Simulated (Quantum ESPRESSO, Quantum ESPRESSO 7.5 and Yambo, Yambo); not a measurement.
## BiSCl (2H monolayer (Janus)): G0W0 with Yambo, start to end

Wanted: ground state, empty states, screening and self-energy for BiSCl (2H monolayer (Janus)).

Calculated with Quantum ESPRESSO 7.5 and Yambo 5.3.0; PBE and many-body steps on it, plane waves.

## Step 1: Starting point

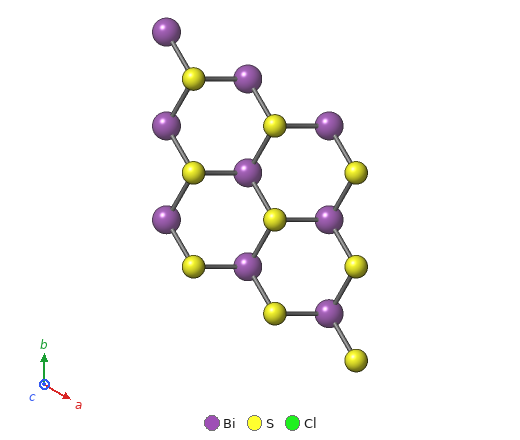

The starting structure, seen from above (bismuth purple, sulfur yellow, chlorine green). 3×3×1 cells are drawn. Cl lies hidden behind other atoms in this view.

The cell holds 3 atoms: 1 Bi, 1 S and 1 Cl. Its edges and angles: a = 3.927 Å, b = 3.927 Å, c = 15.000 Å, α = 90.0°, β = 90.0°, γ = 120.0°. Vacuum lies along c.

Structure file:

```cif
data_structure
_symmetry_space_group_name_H-M 'P 1'
_symmetry_Int_Tables_number 1
_cell_length_a 3.9266
_cell_length_b 3.9266
_cell_length_c 15.0000
_cell_angle_alpha 90.000
_cell_angle_beta 90.000
_cell_angle_gamma 120.000
_cell_volume 200.28
loop_
_atom_site_label
_atom_site_type_symbol
_atom_site_fract_x
_atom_site_fract_y
_atom_site_fract_z
_atom_site_occupancy
Bi1 Bi 0.33333 0.66667 0.50828 1
S2 S 0.66667 0.33333 0.61173 1
Cl3 Cl 0.66667 0.33333 0.37998 1
```

The structure was relaxed with PBE. The runs that relaxed it are not among those shown. Spin-orbit coupling is left out unless a step names it.

## Step 2: Ground state

This step: Quantum ESPRESSO 7.5; DFT, PBE, plane waves, norm-conserving pseudopotentials.

The ground-state density comes first.

pw.in reads:

```
&control
  calculation = 'scf'
  prefix = 'x'
  outdir = 'o'
  pseudo_dir = 'pseudo'
/
&system
  ibrav = 0
  nat = 3
  ntyp = 3
  ecutwfc = 76.0
  nbnd = 23
  force_symmorphic = .true.
/
&electrons
  conv_thr = 1e-10
  electron_maxstep = 80
  mixing_beta = 0.5
/
ATOMIC_SPECIES
  Bi 208.98 Bi.upf
  S 32.06 S.upf
  Cl 35.45 Cl.upf
CELL_PARAMETERS angstrom
  3.9265584558 0.0000000000 0.0000000000
  -1.9632792279 3.4004993721 0.0000000000
  0.0000000000 0.0000000000 15.0000000000
ATOMIC_POSITIONS crystal
  Bi 0.3333333333 0.6666666667 0.5082827954
  S 0.6666666667 0.3333333333 0.6117326686
  Cl 0.6666666667 0.3333333333 0.3799845359
K_POINTS automatic
  9 9 1 0 0 0
```

Run with:

```
$ OMP_NUM_THREADS=1 mpirun -n 4 pw.x -nk 4 -in pw.in > pw.out
```

The program printed:

```text
Program PWSCF v.7.5 starts

     This program is part of the open-source Quantum ESPRESSO suite
     for quantum simulation of materials; please cite
         "P. Giannozzi et al., J. Phys.:Condens. Matter 21 395502 (2009);
         "P. Giannozzi et al., J. Phys.:Condens. Matter 29 465901 (2017);
         "P. Giannozzi et al., J. Chem. Phys. 152 154105 (2020);
     in publications or presentations arising from this work. More details at
     Message from routine setup:
     using ibrav=0 with symmetry is DISCOURAGED, use correct ibrav instead

     G-vector sticks info

     bravais-lattice index     =            0
     lattice parameter (alat)  =       7.4201  a.u.
     unit-cell volume          =    1351.5827 (a.u.)^3
     number of atoms/cell      =            3
     number of atomic types    =            3
     number of electrons       =        36.00
     number of Kohn-Sham states=           23
     kinetic-energy cutoff     =      76.0000  Ry
     charge density cutoff     =     304.0000  Ry
     scf convergence threshold =      1.0E-10
     mixing beta               =       0.5000
     number of iterations used =            8  plain     mixing
     Exchange-correlation= PBE
                           (   1   4   3   4   0   0   0)

     celldm(1)=   7.420120  celldm(2)=   0.000000  celldm(3)=   0.000000
     celldm(4)=   0.000000  celldm(5)=   0.000000  celldm(6)=   0.000000

     crystal axes: (cart. coord. in units of alat)
               a(1) = (   1.000000   0.000000   0.000000 )
               a(2) = (  -0.500000   0.866025   0.000000 )
               a(3) = (   0.000000   0.000000   3.820139 )

     reciprocal axes: (cart. coord. in units 2 pi/alat)
               b(1) = (  1.000000  0.577350 -0.000000 )
               b(2) = (  0.000000  1.154701  0.000000 )
               b(3) = (  0.000000 -0.000000  0.261771 )
     Pseudo is Norm-conserving + core correction, Zval = 23.0
     Generated using ONCVPSP code by D. R. Hamann
     Using radial grid of 1484 points,  7 beta functions with:
     Pseudo is Norm-conserving + core correction, Zval =  6.0
     Generated using ONCVPSP code by D. R. Hamann
     Using radial grid of 1146 points,  6 beta functions with:
     Pseudo is Norm-conserving + core correction, Zval =  7.0
     Generated using ONCVPSP code by D. R. Hamann
     Using radial grid of 1028 points,  6 beta functions with:
     Bi               23.00   208.98000     Bi( 1.00)
     S                 6.00    32.06000     S ( 1.00)
     Cl                7.00    35.45000     Cl( 1.00)

      6 Sym. Ops. (no inversion) found

   Cartesian axes

     site n.     atom                  positions (alat units)
         1        Bi     tau(   1) = (  -0.0000000   0.5773503   1.9417110  )
         2        S      tau(   2) = (   0.5000000   0.2886751   2.3369040  )
         3        Cl     tau(   3) = (   0.5000000   0.2886751   1.4515938  )

     number of k points=    12
                       cart. coord. in units 2pi/alat
        k(    1) = (   0.0000000   0.0000000   0.0000000), wk =   0.0246914
        k(    2) = (   0.0000000   0.1283001   0.0000000), wk =   0.1481481
        k(    3) = (   0.0000000   0.2566001   0.0000000), wk =   0.1481481
        k(    4) = (   0.0000000   0.3849002   0.0000000), wk =   0.1481481
        k(    5) = (   0.0000000   0.5132002   0.0000000), wk =   0.1481481
        k(    6) = (   0.1111111   0.1924501   0.0000000), wk =   0.1481481
        k(    7) = (   0.1111111   0.3207501   0.0000000), wk =   0.2962963
        k(    8) = (   0.1111111   0.4490502   0.0000000), wk =   0.2962963
        k(    9) = (   0.1111111   0.5773503   0.0000000), wk =   0.1481481
        k(   10) = (   0.2222222   0.3849002   0.0000000), wk =   0.1481481
        k(   11) = (   0.2222222   0.5132002   0.0000000), wk =   0.2962963
        k(   12) = (   0.3333333   0.5773503   0.0000000), wk =   0.0493827

     Dense  grid:   121123 G-vectors     FFT dimensions: (  45,  45, 160)

     Initial potential from superposition of free atoms

     starting charge      35.9991, renormalised to      36.0000
     Starting wfcs are   21 randomized atomic wfcs +    2 random wfcs

     per-process dynamical memory:    91.7 Mb

     Self-consistent Calculation

     iteration #  1     ecut=    76.00 Ry     beta= 0.50

     Threshold (ethr) on eigenvalues was too large:
     Diagonalizing with lowered threshold

     total energy              =    -519.41699514 Ry
     estimated scf accuracy    <       0.29967805 Ry

     iteration #  2     ecut=    76.00 Ry     beta= 0.50

     total energy              =    -519.44981468 Ry
     estimated scf accuracy    <       0.34482846 Ry

     iteration #  3     ecut=    76.00 Ry     beta= 0.50

     total energy              =    -519.50538138 Ry
     estimated scf accuracy    <       0.17772248 Ry

     iteration #  4     ecut=    76.00 Ry     beta= 0.50

     total energy              =    -519.52675182 Ry
     estimated scf accuracy    <       0.00391663 Ry

     iteration #  5     ecut=    76.00 Ry     beta= 0.50

     total energy              =    -519.52741163 Ry
     estimated scf accuracy    <       0.00027900 Ry

     iteration #  6     ecut=    76.00 Ry     beta= 0.50

     total energy              =    -519.52744469 Ry
     estimated scf accuracy    <       0.00002340 Ry

     iteration #  7     ecut=    76.00 Ry     beta= 0.50

     total energy              =    -519.52744679 Ry
     estimated scf accuracy    <       0.00000131 Ry

     iteration #  8     ecut=    76.00 Ry     beta= 0.50

     total energy              =    -519.52744719 Ry
     estimated scf accuracy    <       0.00000011 Ry

     iteration #  9     ecut=    76.00 Ry     beta= 0.50

     total energy              =    -519.52744722 Ry
     estimated scf accuracy    <       0.00000002 Ry

     iteration # 10     ecut=    76.00 Ry     beta= 0.50

     total energy              =    -519.52744722 Ry
     estimated scf accuracy    <          2.0E-09 Ry

     iteration # 11     ecut=    76.00 Ry     beta= 0.50

     total energy              =    -519.52744723 Ry
     estimated scf accuracy    <          2.6E-10 Ry

     iteration # 12     ecut=    76.00 Ry     beta= 0.50

     End of self-consistent calculation

          k = 0.0000 0.0000 0.0000 ( 15145 PWs)   bands (ev):

  -154.7293 -92.8187 -92.8187 -92.7909 -24.1086 -24.1086 -24.0602 -24.0385
   -24.0385 -15.8133 -14.3085  -9.9330  -3.4246  -3.0226  -3.0226  -2.3027
    -2.3027  -2.1955   0.8827   1.7263   1.7263   4.7212   5.3292

          k = 0.0000 0.1283 0.0000 ( 15136 PWs)   bands (ev):

  -154.7293 -92.8187 -92.8187 -92.7909 -24.1099 -24.1033 -24.0571 -24.0422
   -24.0392 -15.7414 -14.2250 -10.0066  -3.7829  -3.2626  -3.1456  -2.6285
    -2.3847  -1.8961   1.2041   1.4828   1.8762   4.8842   5.4503

          k = 0.0000 0.2566 0.0000 ( 15128 PWs)   bands (ev):

  -154.7293 -92.8188 -92.8187 -92.7909 -24.1138 -24.0897 -24.0523 -24.0476
   -24.0409 -15.5550 -13.9750 -10.2618  -4.5305  -3.7860  -3.4508  -2.7564
    -2.5412  -1.8823   0.8447   2.1055   2.1487   5.1834   5.7819

          k = 0.0000 0.3849 0.0000 ( 15116 PWs)   bands (ev):

     [... further k-points ...]

     highest occupied, lowest unoccupied level (ev):    -1.7655    0.5364

!    total energy              =    -519.52744723 Ry
     estimated scf accuracy    <          8.1E-12 Ry

     The total energy is the sum of the following terms:
     one-electron contribution =   -1165.56040957 Ry
     hartree contribution      =     569.59665241 Ry
     xc contribution           =     -86.72788172 Ry
     ewald contribution        =     163.16419165 Ry

     convergence has been achieved in  12 iterations

     XML data file, charge density, pseudopotentials, collected wavefunctions

=------------------------------------------------------------------------------=
   JOB DONE.
=------------------------------------------------------------------------------=
```

Run time: 23 s. Hardware: 4 MPI ranks of Arm Neoverse V2, shared host; peak memory 0.67 GiB.

Numbers from this step:

```
total energy               : -7068.5310 eV
gap                        : 2.302 eV
k of the valence top       : 0.1111, 0.1111, 0
k of the conduction bottom : 0, 0.4444, 0
least direct gap           : 2.727 eV
```

The gap is indirect, with the least direct gap 0.43 eV higher.

## Step 3: Bands along the symmetry lines

The cheap functional maps the bands first; the places of the edges decide which points the dearer methods must see.

pw.in reads:

```
&control
  calculation = 'bands'
  prefix = 'x'
  outdir = 'o'
  pseudo_dir = 'pseudo'
/
&system
  ibrav = 0
  nat = 3
  ntyp = 3
  ecutwfc = 76.0
  nbnd = 24
  force_symmorphic = .true.
/
&electrons
  conv_thr = 1e-9
  electron_maxstep = 80
  diago_full_acc = .true.
  diago_thr_init = 5e-6
/
ATOMIC_SPECIES
  Bi 208.98 Bi.upf
  S 32.06 S.upf
  Cl 35.45 Cl.upf
CELL_PARAMETERS angstrom
  3.9265584558 0.0000000000 0.0000000000
  -1.9632792279 3.4004993721 0.0000000000
  0.0000000000 0.0000000000 15.0000000000
ATOMIC_POSITIONS crystal
  Bi 0.3333333333 0.6666666667 0.5082827954
  S 0.6666666667 0.3333333333 0.6117326686
  Cl 0.6666666667 0.3333333333 0.3799845359
K_POINTS crystal
  25
  0.00000000 0.00000000 0.00000000 1
  0.06250000 0.00000000 0.00000000 1
  0.12500000 0.00000000 0.00000000 1
  0.18750000 0.00000000 0.00000000 1
  0.25000000 0.00000000 0.00000000 1
  0.31250000 0.00000000 0.00000000 1
  0.37500000 0.00000000 0.00000000 1
  0.43750000 0.00000000 0.00000000 1
  0.50000000 0.00000000 0.00000000 1
  0.47916667 0.04166667 0.00000000 1
  0.45833333 0.08333333 0.00000000 1
  0.43750000 0.12500000 0.00000000 1
  0.41666666 0.16666666 0.00000000 1
  0.39583333 0.20833333 0.00000000 1
  0.37500000 0.25000000 0.00000000 1
  0.35416666 0.29166666 0.00000000 1
  0.33333333 0.33333333 0.00000000 1
  0.29166666 0.29166666 0.00000000 1
  0.25000000 0.25000000 0.00000000 1
  0.20833333 0.20833333 0.00000000 1
  0.16666666 0.16666666 0.00000000 1
  0.12500000 0.12500000 0.00000000 1
  0.08333333 0.08333333 0.00000000 1
  0.04166667 0.04166667 0.00000000 1
  0.00000000 0.00000000 0.00000000 1
```

The program printed:

```text
[banner, memory and clock lines left out]
Program PWSCF v.7.5 starts

     Atomic positions and unit cell read from directory:
     o/x.save/

     Message from routine setup:
     using ibrav=0 with symmetry is DISCOURAGED, use correct ibrav instead

     G-vector sticks info

     bravais-lattice index     =            0
     lattice parameter (alat)  =       7.4201  a.u.
     unit-cell volume          =    1351.5827 (a.u.)^3
     number of atoms/cell      =            3
     number of atomic types    =            3
     number of electrons       =        36.00
     number of Kohn-Sham states=           24
     kinetic-energy cutoff     =      76.0000  Ry
     charge density cutoff     =     304.0000  Ry
     Exchange-correlation= PBE
                           (   1   4   3   4   0   0   0)

     celldm(1)=   7.420120  celldm(2)=   0.000000  celldm(3)=   0.000000
     celldm(4)=   0.000000  celldm(5)=   0.000000  celldm(6)=   0.000000

     crystal axes: (cart. coord. in units of alat)
               a(1) = (   1.000000   0.000000   0.000000 )
               a(2) = (  -0.500000   0.866025   0.000000 )
               a(3) = (   0.000000   0.000000   3.820139 )

     reciprocal axes: (cart. coord. in units 2 pi/alat)
               b(1) = (  1.000000  0.577350 -0.000000 )
               b(2) = (  0.000000  1.154701  0.000000 )
               b(3) = (  0.000000 -0.000000  0.261771 )
     Pseudo is Norm-conserving + core correction, Zval = 23.0
     Generated using ONCVPSP code by D. R. Hamann
     Using radial grid of 1484 points,  7 beta functions with:
     Pseudo is Norm-conserving + core correction, Zval =  6.0
     Generated using ONCVPSP code by D. R. Hamann
     Using radial grid of 1146 points,  6 beta functions with:
     Pseudo is Norm-conserving + core correction, Zval =  7.0
     Generated using ONCVPSP code by D. R. Hamann
     Using radial grid of 1028 points,  6 beta functions with:
     Bi               23.00   208.98000     Bi( 1.00)
     S                 6.00    32.06000     S ( 1.00)
     Cl                7.00    35.45000     Cl( 1.00)

      6 Sym. Ops. (no inversion) found

   Cartesian axes

     site n.     atom                  positions (alat units)
         1        Bi     tau(   1) = (  -0.0000000   0.5773503   1.9417110  )
         2        S      tau(   2) = (   0.5000000   0.2886751   2.3369040  )
         3        Cl     tau(   3) = (   0.5000000   0.2886751   1.4515938  )

     number of k points=    25
                       cart. coord. in units 2pi/alat
        k(    1) = (   0.0000000   0.0000000   0.0000000), wk =   0.0800000
        k(    2) = (   0.0625000   0.0360844   0.0000000), wk =   0.0800000
        k(    3) = (   0.1250000   0.0721688   0.0000000), wk =   0.0800000
[...]
[... 13 further rows ...]
        k(   24) = (   0.0416667   0.0721688   0.0000000), wk =   0.0800000
        k(   25) = (   0.0000000   0.0000000   0.0000000), wk =   0.0800000

     Dense  grid:   121123 G-vectors     FFT dimensions: (  45,  45, 160)

     The potential is recalculated from file :
     o/x.save/charge-density

     Starting wfcs are   21 randomized atomic wfcs +    3 random wfcs

     Band Structure Calculation

     End of band structure calculation

          k = 0.0000 0.0000 0.0000 ( 15145 PWs)   bands (ev):

  -154.7293 -92.8187 -92.8187 -92.7909 -24.1086 -24.1086 -24.0602 -24.0386
   -24.0386 -15.8133 -14.3084  -9.9330  -3.4246  -3.0226  -3.0226  -2.3027
    -2.3027  -2.1955   0.8827   1.7263   1.7263   4.7212   5.3292   6.1076

          k = 0.0625 0.0361 0.0000 ( 15147 PWs)   bands (ev):

[...]
k = 0.1250 0.0722 0.0000 ( 15152 PWs)   bands (ev):

[...]
k = 0.0417 0.0722 0.0000 ( 15139 PWs)   bands (ev):

[...]
k = 0.0000 0.0000 0.0000 ( 15145 PWs)   bands (ev):

[...]
-24.0386 -15.8133 -14.3084  -9.9330  -3.4246  -3.0226  -3.0226  -2.3027
    -2.3027  -2.1955   0.8827   1.7263   1.7263   4.7212   5.3292   6.1073

     XML data file, pseudopotentials, collected wavefunctions
```

Elapsed: 14 s, on 4 MPI ranks; peak memory 0.49 GiB.

Numbers from this step:

| Quantity | Value |
| --- | --- |
| gap | 2.286 eV |
| k of the valence top | 0.125, 0.125, 0 |
| k of the conduction bottom | 0.5, 0, 0 |
| least direct gap | 2.717 eV |

The gap is 2.286 eV, −0.016 eV from the run before at this level.

The electronic bands at the labelled points (eV, zero at the top of the highest filled band):

```
point  band 15  band 16  band 17  band 18  band 19  band 20  band 21  band 22
    Γ    -1.26    -0.54    -0.54    -0.43     2.65     3.49     3.49     6.48
    M    -2.23    -1.00    -0.96    -0.53     2.29     3.97     4.12     7.93
    K    -2.93    -1.80    -0.58    -0.36     2.44     4.55     4.77     8.39
    Γ    -1.26    -0.54    -0.54    -0.43     2.65     3.49     3.49     6.48
```

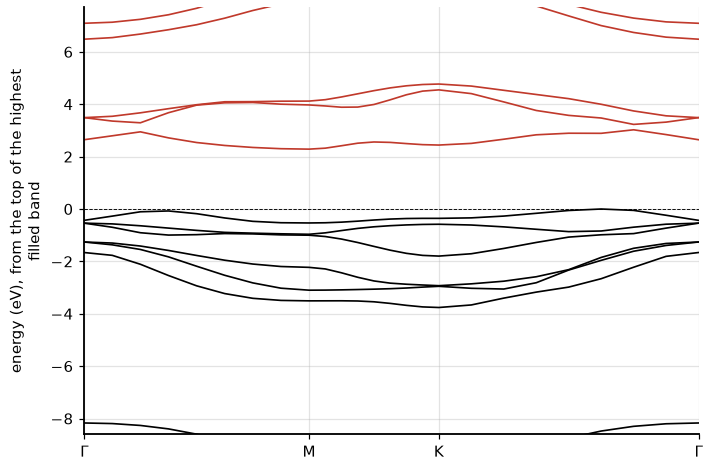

Electronic bands along the path; lines of filled and empty bands in two colours.

[end of part 1 of 3]

[Paths, hosts, dates, memory and timing lines, banners, echoed tables and standing remarks are left out of the program output.]

[Logs are printed without paths, hosts, clocks, repeated set-up lines and the standing remarks that a program may print on its own settings, such as how far it seeks lower states.]

[Runs of the session that timed out or met a known fault of the program may be left out.]

[Hosts, paths, dates, database ids (printed as entryN), source tags and the programs' standing remarks are cut or masked in the printed files.]
